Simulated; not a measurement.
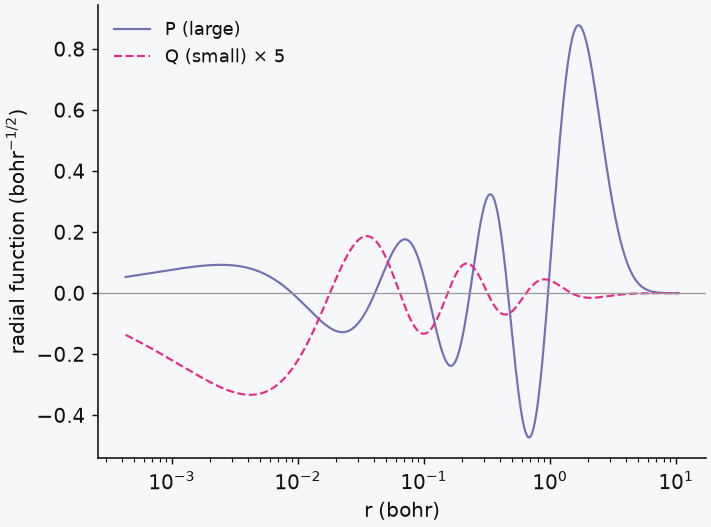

Atomic tennessine (Ts) in the configuration [Rn] 5f14 6d10 7s2 7p5 (7p1/2: 2, 7p3/2: 3). Theory: Dirac Kohn-Sham, LDA (Slater exchange, Perdew-Zunger correlation), spin-unpolarised, spherical densities, finite nucleus (computed with the in-house radial solver).

```
Z 117
configuration [Rn] 5f14 6d10 7s2 7p5 6f0 7d0
relativity Dirac
functional lda,pz
spin unpolarised
j_filling energy
nucleus finite rms 6.1289 fm
c 137.035999084
```

The run was one of a batch (task.json lists them), launched with:
```bash
python run_ks.py task.json out
```

The plot shows the large and small radial components of one occupied spinor.

Which spinor (n, l, j) is it?

Answer. It is 7s1/2. The spinor has κ = −1: the large component has l = 0 and 6 radial nodes (r = 0.00902, 0.0408, 0.107, 0.231, 0.464 and 0.966 bohr), the small one has l = 1. The small component carries 0.020 % of the norm; ⟨r⟩ = 1.89 bohr and the eigenvalue is −23.7 eV. The nodes of P give n − l − 1 and its extent picks the shell; Q has as many nodes as P for κ < 0 and one more for κ > 0.

Run time: the run behind this took 0.29 s (wall time) on one thread (processor not recorded).
